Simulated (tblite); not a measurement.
Geometry relaxation of C$_{3}$H$_{10}$FNSi$_{2}$

System: C$_{3}$H$_{10}$FNSi$_{2}$.
Method: GFN2-xTB geometry optimisation, gas phase (tblite 0.8.0).

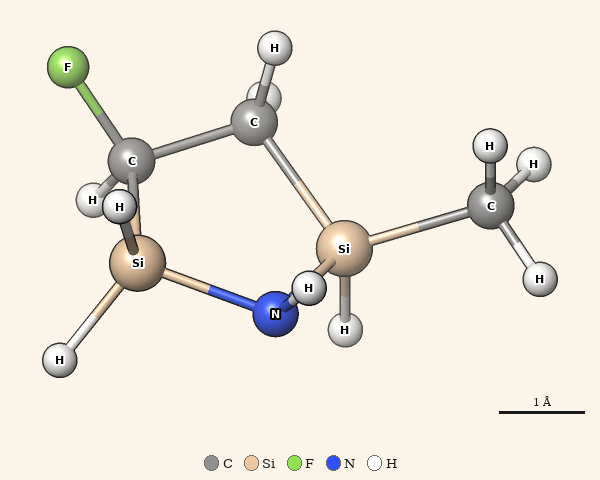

**Figure 1.** The input geometry (ball-and-stick view, seen at a tilt). Bond lengths as drawn: C–C 1.54 Å, C–F 1.38 Å, C–H 1.09 to 1.10 Å, C–Si 1.86 to 1.89 Å, H–N 1.01 Å, H–Si 1.47 to 1.48 Å and N–Si 1.71 to 1.73 Å.

## Input
```
{"job": {"xc": "GFN2-xTB", "basis": "xTB", "kind": "relax"}, "charge": 0, "multiplicity": 1}
C      2.260400    -0.432400    -0.982400
Si     0.748200     0.490600    -0.432100
C      0.222300     0.005100     1.321200
C     -1.285700     0.315800     1.363800
F     -1.883500    -0.564900     2.236700
Si    -1.950200     0.057800    -0.380300
N     -0.593400     0.179700    -1.452200
H      3.112800    -0.217300    -0.326000
H      2.090100    -1.514500    -0.972400
H      2.531300    -0.146100    -1.995100
H      0.973200     1.945100    -0.462200
H      0.393600    -1.061200     1.496100
H      0.749000     0.564300     2.101500
H     -1.475300     1.327200     1.719800
H     -2.475700    -1.300900    -0.588500
H     -2.941200     1.085900    -0.756800
H     -0.483000    -0.722100    -1.901000
```

The first line tells a small driver script what to run in tblite; the rest is the geometry in Å.

Machine: 1 CPU thread, shared host.

Run as:
```bash
OMP_NUM_THREADS=1 python <driver script> task.json out
```

## The program's output
```
step      E/eV     max force
  0    -616.35745    1.954
  1    -616.46571    0.952
  2    -616.52524    0.676
  3    -616.56746    0.601
  4    -616.62386    0.665
  5    -616.65314    0.507
  6    -616.67623    0.336
  7    -616.69695    0.452
  8    -616.72480    0.541
  9    -616.75182    0.500
 10    -616.77209    0.326
 11    -616.78440    0.385
 12    -616.78844    0.656
 13    -616.80087    0.339
 14    -616.80924    0.363
 15    -616.81496    0.293
 16    -616.81826    0.174
 17    -616.82221    0.136
 18    -616.82670    0.206
 19    -616.83203    0.430
 20    -616.83534    0.185
 21    -616.83912    0.315
 22    -616.84115    0.158
 23    -616.84331    0.108
 24    -616.84470    0.187
 25    -616.84723    0.232
 26    -616.84863    0.158
 27    -616.84990    0.080
 28    -616.85101    0.078
 29    -616.85202    0.079
 30    -616.85276    0.075
 31    -616.85347    0.074
 32    -616.85431    0.076
 33    -616.85531    0.072
 34    -616.85632    0.077
 35    -616.85716    0.067
 36    -616.85787    0.087
 37    -616.85864    0.108
 38    -616.85946    0.088
 39    -616.86022    0.065
 40    -616.86089    0.062
 41    -616.86170    0.123
 42    -616.86279    0.152
 43    -616.86397    0.121
 44    -616.86501    0.076
 45    -616.86593    0.070
 46    -616.86694    0.094
 47    -616.86803    0.098
 48    -616.86903    0.076
 49    -616.86987    0.086
 50    -616.87061    0.065
 51    -616.87133    0.063
 52    -616.87200    0.060
 53    -616.87253    0.059
 54    -616.87295    0.047
 55    -616.87333    0.045
 56    -616.87371    0.045
 57    -616.87401    0.038
 58    -616.87425    0.049
 59    -616.87444    0.031
 60    -616.87462    0.035
 61    -616.87481    0.038
 62    -616.87500    0.043
 63    -616.87518    0.036
 64    -616.87531    0.026
 65    -616.87540    0.017
 66    -616.87546    0.017
 67    -616.87551    0.016
 68    -616.87557    0.019
 69    -616.87564    0.021
 70    -616.87572    0.022
 71    -616.87580    0.020
 72    -616.87589    0.017
 73    -616.87599    0.025
 74    -616.87610    0.026
 75    -616.87621    0.027
 76    -616.87630    0.022
 77    -616.87637    0.018
 78    -616.87644    0.022
 79    -616.87650    0.033
 80    -616.87656    0.033
 81    -616.87661    0.021
 82    -616.87667    0.025
 83    -616.87671    0.022
 84    -616.87674    0.020
 85    -616.87676    0.015
 86    -616.87678    0.012
 87    -616.87679    0.014
 88    -616.87681    0.013
 89    -616.87682    0.012
 90    -616.87684    0.006
 91    -616.87684    0.005
 92    -616.87685    0.006
 93    -616.87685    0.007
 94    -616.87686    0.007
 95    -616.87686    0.008
 96    -616.87687    0.008
 97    -616.87688    0.006
 98    -616.87689    0.006
 99    -616.87689    0.006
100    -616.87690    0.007
101    -616.87690    0.008
102    -616.87691    0.008
103    -616.87692    0.007
104    -616.87693    0.006
105    -616.87694    0.007
106    -616.87695    0.008
107    -616.87696    0.010
108    -616.87697    0.008
109    -616.87697    0.006
110    -616.87698    0.006
111    -616.87698    0.008
112    -616.87699    0.009
113    -616.87700    0.007
114    -616.87700    0.004
115    -616.87700    0.004
116    -616.87701    0.004
117    -616.87701    0.006
118    -616.87701    0.006
119    -616.87702    0.004
120    -616.87702    0.004
121    -616.87702    0.004
122    -616.87702    0.002
```

## Trajectory as extended XYZ (Å, eV, eV/Å), 12 frames, from step=0 to step=122
```
17
Properties=species:S:1:pos:R:3:forces:R:3 step=0 energy=-616.35745
C     2.2604   -0.4324   -0.9824    0.7850  -0.5680  -0.0900
Si    0.7482    0.4906   -0.4321    1.0710   1.0480   0.5530
C     0.2223    0.0051    1.3212   -0.0950   0.5110   0.1000
C    -1.2857    0.3158    1.3638    0.8990  -0.4290  -0.1770
F    -1.8835   -0.5649    2.2367   -0.4370  -0.0630   0.5650
Si   -1.9502    0.0578   -0.3803   -1.7310  -0.1390  -0.8960
N    -0.5934    0.1797   -1.4522   -0.2900  -0.7490   0.0420
H     3.1128   -0.2173   -0.3260   -0.3080  -0.1130  -0.3130
H     2.0901   -1.5145   -0.9724    0.1740   0.2500  -0.0250
H     2.5313   -0.1461   -1.9951    0.0510  -0.0610   0.1180
H     0.9732    1.9451   -0.4622   -0.0840   0.0160  -0.0590
H     0.3936   -1.0612    1.4961   -0.1890   0.1450   0.0840
H     0.7490    0.5643    2.1015   -0.0490  -0.2330  -0.0410
H    -1.4753    1.3272    1.7198    0.0110   0.0400   0.2700
H    -2.4757   -1.3009   -0.5885   -0.0780   0.1320   0.2220
H    -2.9412    1.0859   -0.7568    0.2490  -0.1280   0.1070
H    -0.4830   -0.7221   -1.9010    0.0180   0.3400  -0.4590
17
Properties=species:S:1:pos:R:3:forces:R:3 step=11 energy=-616.78440
C     2.3494   -0.4345   -0.9981    0.0020  -0.0390  -0.0070
Si    0.8387    0.5492   -0.3898    0.0410  -0.1720  -0.0790
C     0.2020    0.0455    1.3304    0.0390   0.0780  -0.0170
C    -1.2986    0.2999    1.3565   -0.1000  -0.0950  -0.1220
F    -1.8951   -0.5379    2.3065    0.0080   0.1730   0.0630
Si   -2.0697   -0.0367   -0.3771    0.2070  -0.0110  -0.1040
N    -0.5672   -0.0425   -1.2370    0.1430  -0.0570  -0.2300
H     3.2293   -0.2748   -0.3876   -0.0100   0.1210   0.0970
H     2.1467   -1.4998   -0.9839   -0.0720  -0.0860   0.0510
H     2.6251   -0.1892   -2.0178   -0.0870   0.1520  -0.0220
H     0.9853    2.0144   -0.5258    0.0300  -0.1410  -0.0140
H     0.3736   -1.0283    1.4524   -0.0770   0.1040   0.0760
H     0.6748    0.5519    2.1672    0.1290  -0.0140   0.0690
H    -1.5043    1.3270    1.6982    0.0050  -0.2290   0.0020
H    -2.7048   -1.3433   -0.5003   -0.0580  -0.0020   0.0550
H    -2.9352    1.0855   -0.7583   -0.0010  -0.0460  -0.0150
H    -0.4569   -0.4743   -2.1454   -0.2000   0.2660   0.1940
17
Properties=species:S:1:pos:R:3:forces:R:3 step=22 energy=-616.84115
C     2.3617   -0.4504   -0.9860    0.0310  -0.0030  -0.0200
Si    0.8397    0.4969   -0.3866    0.0180  -0.0500  -0.0050
C     0.2078    0.0397    1.3469   -0.0480   0.0050  -0.0500
C    -1.2971    0.2839    1.3514   -0.0110  -0.0030  -0.0260
F    -1.8935   -0.5029    2.3411   -0.0200   0.0480  -0.0270
Si   -2.0565   -0.0736   -0.3819   -0.0190   0.0030   0.0560
N    -0.5614   -0.0811   -1.2472   -0.0220   0.0860   0.1310
H     3.2306   -0.2441   -0.3724    0.0000   0.0180   0.0220
H     2.1979   -1.5231   -0.9839    0.0040  -0.0040   0.0030
H     2.6013   -0.1516   -2.0003    0.0380  -0.0250  -0.0300
H     1.0281    1.9536   -0.5558   -0.0180  -0.0730   0.0380
H     0.3592   -1.0290    1.5183    0.0230   0.0410  -0.0130
H     0.7022    0.5628    2.1674   -0.0690   0.0030  -0.0590
H    -1.5229    1.3150    1.6493    0.0710  -0.0200   0.0360
H    -2.7538   -1.3532   -0.4506    0.0360  -0.0390   0.0010
H    -2.9149    1.0455   -0.7889   -0.0180  -0.0210   0.0050
H    -0.5354   -0.2762   -2.2309    0.0040   0.0320  -0.0630
17
Properties=species:S:1:pos:R:3:forces:R:3 step=33 energy=-616.85531
C     2.3800   -0.4655   -0.9922    0.0200  -0.0100   0.0020
Si    0.8401    0.4648   -0.3970    0.0580   0.0010   0.0430
C     0.1969    0.0272    1.3378    0.0160  -0.0060  -0.0130
C    -1.3051    0.2869    1.3453    0.0500   0.0280   0.0270
F    -1.9153   -0.4683    2.3490    0.0030  -0.0220  -0.0080
Si   -2.0747   -0.0820   -0.3756   -0.0130  -0.0090   0.0410
N    -0.5862   -0.0450   -1.2522    0.0130   0.0270  -0.0550
H     3.2355   -0.2337   -0.3665   -0.0230   0.0030   0.0210
H     2.2458   -1.5427   -0.9834   -0.0280   0.0100   0.0140
H     2.6388   -0.1739   -2.0050   -0.0420   0.0040   0.0040
H     1.0461    1.9206   -0.5279    0.0120  -0.0090  -0.0020
H     0.3573   -1.0337    1.5389   -0.0140   0.0180  -0.0060
H     0.6843    0.5811    2.1416    0.0020  -0.0510  -0.0310
H    -1.4900    1.3244    1.6441   -0.0380   0.0420  -0.0450
H    -2.7198   -1.3915   -0.4291    0.0190  -0.0050  -0.0060
H    -2.9629    1.0095   -0.7878   -0.0340  -0.0260   0.0100
H    -0.5778   -0.1662   -2.2499   -0.0040   0.0050   0.0070
17
Properties=species:S:1:pos:R:3:forces:R:3 step=44 energy=-616.86501
C     2.3768   -0.4827   -0.9793    0.0040  -0.0130  -0.0130
Si    0.8455    0.4693   -0.3969    0.0390   0.0260  -0.0600
C     0.1960    0.0215    1.3264    0.0050  -0.0130  -0.0340
C    -1.2973    0.3118    1.3312   -0.0140  -0.0120   0.0550
F    -1.9110   -0.4188    2.3503   -0.0510  -0.0110   0.0520
Si   -2.0781   -0.0984   -0.3742    0.0450   0.0100   0.0160
N    -0.6043    0.0482   -1.2685    0.0440  -0.0140  -0.0330
H     3.2327   -0.2436   -0.3565   -0.0290   0.0000   0.0120
H     2.2401   -1.5589   -0.9541   -0.0320  -0.0020   0.0090
H     2.6347   -0.2057   -1.9960   -0.0250  -0.0020  -0.0090
H     1.1011    1.9166   -0.5008    0.0010   0.0430  -0.0170
H     0.3203   -1.0468    1.5097    0.0370  -0.0010   0.0170
H     0.7065    0.5499    2.1322   -0.0510  -0.0410   0.0100
H    -1.4765    1.3576    1.6039    0.0090   0.0260  -0.0280
H    -2.6316   -1.4502   -0.4210    0.0170  -0.0180   0.0020
H    -3.0687    0.9146   -0.7491    0.0180  -0.0070  -0.0240
H    -0.5932   -0.0723   -2.2672   -0.0150   0.0280   0.0440
17
Properties=species:S:1:pos:R:3:forces:R:3 step=55 energy=-616.87333
C     2.3524   -0.4954   -0.9699    0.0100  -0.0160  -0.0060
Si    0.8516    0.5020   -0.3925   -0.0090   0.0020  -0.0200
C     0.1942    0.0084    1.3192   -0.0010   0.0230  -0.0040
C    -1.2941    0.3208    1.3288   -0.0120   0.0030  -0.0050
F    -1.9223   -0.3487    2.3802    0.0070  -0.0220  -0.0030
Si   -2.0611   -0.1295   -0.3697   -0.0110  -0.0120   0.0110
N    -0.6047    0.1203   -1.2698   -0.0170  -0.0080   0.0160
H     3.2121   -0.2631   -0.3514    0.0270  -0.0110  -0.0060
H     2.1872   -1.5663   -0.9202   -0.0220  -0.0230   0.0060
H     2.6107   -0.2477   -1.9934   -0.0020   0.0090  -0.0140
H     1.1491    1.9411   -0.5019   -0.0290   0.0200   0.0280
H     0.3171   -1.0666    1.4653   -0.0120   0.0220   0.0190
H     0.6983    0.5039    2.1481    0.0170  -0.0070   0.0140
H    -1.4505    1.3826    1.5514    0.0170   0.0120  -0.0030
H    -2.5229   -1.5167   -0.4111    0.0090  -0.0110  -0.0010
H    -3.1133    0.8141   -0.7509    0.0070   0.0040  -0.0200
H    -0.6108    0.0528   -2.2722    0.0220   0.0140  -0.0140
17
Properties=species:S:1:pos:R:3:forces:R:3 step=66 energy=-616.87546
C     2.3443   -0.5016   -0.9714    0.0040  -0.0060  -0.0050
Si    0.8546    0.5115   -0.3887   -0.0030  -0.0050   0.0110
C     0.1961    0.0128    1.3204   -0.0030   0.0040   0.0120
C    -1.2920    0.3264    1.3272    0.0020  -0.0050   0.0040
F    -1.9175   -0.3401    2.3822   -0.0100  -0.0060  -0.0030
Si   -2.0534   -0.1398   -0.3705   -0.0050   0.0030   0.0030
N    -0.5995    0.1303   -1.2686   -0.0080   0.0000  -0.0070
H     3.2153   -0.2850   -0.3624    0.0020   0.0050  -0.0020
H     2.1583   -1.5695   -0.9156   -0.0090  -0.0060  -0.0060
H     2.5970   -0.2616   -1.9984   -0.0020   0.0030  -0.0080
H     1.1301    1.9563   -0.4777    0.0160   0.0020   0.0040
H     0.3127   -1.0626    1.4669    0.0060   0.0080   0.0010
H     0.7010    0.5022    2.1529   -0.0010   0.0090   0.0020
H    -1.4465    1.3899    1.5445   -0.0020  -0.0060  -0.0070
H    -2.4911   -1.5360   -0.4070    0.0060   0.0100   0.0030
H    -3.1109    0.7899   -0.7710    0.0000  -0.0080   0.0010
H    -0.6055    0.0889   -2.2726    0.0090  -0.0020  -0.0020
17
Properties=species:S:1:pos:R:3:forces:R:3 step=77 energy=-616.87637
C     2.3334   -0.5067   -0.9802    0.0080  -0.0040   0.0020
Si    0.8589    0.5167   -0.3783    0.0000   0.0020  -0.0170
C     0.1957    0.0214    1.3297   -0.0020   0.0040   0.0000
C    -1.2948    0.3258    1.3263   -0.0060  -0.0030   0.0040
F    -1.9268   -0.3463    2.3742    0.0070   0.0010   0.0010
Si   -2.0466   -0.1428   -0.3751    0.0050   0.0040   0.0050
N    -0.5920    0.1421   -1.2675   -0.0020   0.0080   0.0020
H     3.2129   -0.3017   -0.3801    0.0110  -0.0010   0.0030
H     2.1355   -1.5727   -0.9274    0.0010  -0.0060  -0.0070
H     2.5775   -0.2641   -2.0089   -0.0060   0.0010  -0.0020
H     1.1498    1.9594   -0.4563    0.0040   0.0000  -0.0060
H     0.3231   -1.0514    1.4829   -0.0160  -0.0050   0.0030
H     0.6938    0.5195    2.1610   -0.0050   0.0130   0.0060
H    -1.4562    1.3883    1.5440   -0.0030  -0.0100  -0.0030
H    -2.4693   -1.5435   -0.4021    0.0010   0.0010  -0.0090
H    -3.1148    0.7727   -0.7803    0.0100  -0.0080   0.0020
H    -0.5871    0.0953   -2.2717   -0.0060   0.0020   0.0170
17
Properties=species:S:1:pos:R:3:forces:R:3 step=88 energy=-616.87681
C     2.3306   -0.5132   -0.9844    0.0010   0.0000   0.0010
Si    0.8637    0.5174   -0.3730   -0.0030  -0.0010  -0.0110
C     0.1932    0.0277    1.3347    0.0050   0.0020  -0.0030
C    -1.2985    0.3255    1.3272   -0.0020   0.0000  -0.0050
F    -1.9277   -0.3467    2.3763   -0.0010   0.0010   0.0030
Si   -2.0425   -0.1487   -0.3748    0.0010  -0.0040  -0.0070
N    -0.5903    0.1577   -1.2634   -0.0020  -0.0010   0.0130
H     3.2163   -0.3146   -0.3910    0.0020  -0.0010   0.0060
H     2.1289   -1.5788   -0.9362   -0.0020   0.0000  -0.0010
H     2.5673   -0.2664   -2.0140   -0.0020  -0.0020  -0.0010
H     1.1675    1.9575   -0.4520   -0.0020  -0.0030  -0.0020
H     0.3206   -1.0441    1.4951    0.0040  -0.0010   0.0020
H     0.6859    0.5331    2.1650    0.0030   0.0020   0.0050
H    -1.4659    1.3876    1.5399   -0.0030   0.0020   0.0080
H    -2.4519   -1.5536   -0.4068    0.0030   0.0020  -0.0050
H    -3.1173    0.7553   -0.7851   -0.0030   0.0020   0.0020
H    -0.5869    0.1165   -2.2673    0.0030   0.0020  -0.0060
17
Properties=species:S:1:pos:R:3:forces:R:3 step=99 energy=-616.87689
C     2.3294   -0.5153   -0.9843    0.0000  -0.0010   0.0010
Si    0.8639    0.5176   -0.3734    0.0030   0.0000   0.0000
C     0.1937    0.0306    1.3357    0.0030   0.0010  -0.0030
C    -1.2990    0.3252    1.3279    0.0020  -0.0020  -0.0020
F    -1.9270   -0.3496    2.3761    0.0010  -0.0010   0.0000
Si   -2.0419   -0.1491   -0.3752   -0.0030  -0.0020  -0.0030
N    -0.5902    0.1593   -1.2634   -0.0020   0.0030   0.0020
H     3.2150   -0.3189   -0.3897   -0.0010  -0.0020   0.0000
H     2.1255   -1.5806   -0.9376   -0.0020   0.0010   0.0020
H     2.5668   -0.2685   -2.0138    0.0010   0.0000   0.0030
H     1.1690    1.9571   -0.4551    0.0000   0.0020   0.0000
H     0.3237   -1.0407    1.4986    0.0020   0.0030   0.0000
H     0.6851    0.5387    2.1654    0.0010  -0.0010  -0.0030
H    -1.4683    1.3867    1.5432   -0.0050  -0.0030  -0.0020
H    -2.4462   -1.5553   -0.4148    0.0000   0.0030   0.0030
H    -3.1198    0.7533   -0.7818    0.0010   0.0000   0.0020
H    -0.5866    0.1215   -2.2676   -0.0010   0.0000   0.0000
17
Properties=species:S:1:pos:R:3:forces:R:3 step=110 energy=-616.87698
C     2.3271   -0.5183   -0.9818   -0.0010  -0.0020  -0.0010
Si    0.8642    0.5212   -0.3754    0.0020   0.0000   0.0000
C     0.1960    0.0351    1.3347    0.0000   0.0020  -0.0020
C    -1.2984    0.3214    1.3272    0.0020   0.0000   0.0000
F    -1.9227   -0.3586    2.3744    0.0010   0.0010  -0.0010
Si   -2.0412   -0.1507   -0.3765   -0.0010   0.0020   0.0040
N    -0.5911    0.1649   -1.2646    0.0000   0.0010  -0.0010
H     3.2119   -0.3280   -0.3840   -0.0030   0.0010  -0.0010
H     2.1161   -1.5823   -0.9359    0.0000  -0.0020   0.0020
H     2.5694   -0.2732   -2.0105    0.0030   0.0020   0.0010
H     1.1710    1.9602   -0.4598    0.0010  -0.0020   0.0000
H     0.3323   -1.0349    1.5009   -0.0010   0.0030  -0.0020
H     0.6856    0.5482    2.1623   -0.0020  -0.0010  -0.0010
H    -1.4743    1.3816    1.5434    0.0010  -0.0030   0.0050
H    -2.4433   -1.5571   -0.4199   -0.0010  -0.0010   0.0010
H    -3.1213    0.7524   -0.7757    0.0010  -0.0030  -0.0040
H    -0.5884    0.1301   -2.2688    0.0000   0.0000  -0.0010
17
Properties=species:S:1:pos:R:3:forces:R:3 step=122 energy=-616.87702
C     2.3253   -0.5207   -0.9807    0.0000   0.0000   0.0000
Si    0.8643    0.5234   -0.3773   -0.0010   0.0000  -0.0010
C     0.1969    0.0385    1.3333    0.0000   0.0000  -0.0010
C    -1.2983    0.3203    1.3276    0.0000   0.0000   0.0000
F    -1.9191   -0.3648    2.3736   -0.0020  -0.0010   0.0000
Si   -2.0410   -0.1507   -0.3765    0.0020  -0.0010   0.0010
N    -0.5923    0.1697   -1.2653    0.0010   0.0000   0.0020
H     3.2083   -0.3327   -0.3797    0.0010  -0.0010   0.0000
H     2.1113   -1.5841   -0.9354   -0.0010   0.0000   0.0000
H     2.5723   -0.2759   -2.0084    0.0000   0.0010   0.0000
H     1.1750    1.9614   -0.4622   -0.0010  -0.0020  -0.0010
H     0.3361   -1.0310    1.5002   -0.0010   0.0000   0.0000
H     0.6859    0.5533    2.1602    0.0000   0.0000   0.0000
H    -1.4775    1.3791    1.5479    0.0000   0.0000   0.0000
H    -2.4407   -1.5580   -0.4202    0.0010  -0.0010   0.0010
H    -3.1232    0.7488   -0.7774   -0.0010   0.0010   0.0000
H    -0.5904    0.1355   -2.2696    0.0000   0.0000  -0.0010
```

## Summary

```tsv
quantity	value
outcome	converged
total energy	−616.8770 eV
wall time	1 s
peak memory	0.18 GiB
```

Hardware: one thread of AMD EPYC 7R43. The machine was shared with other jobs.
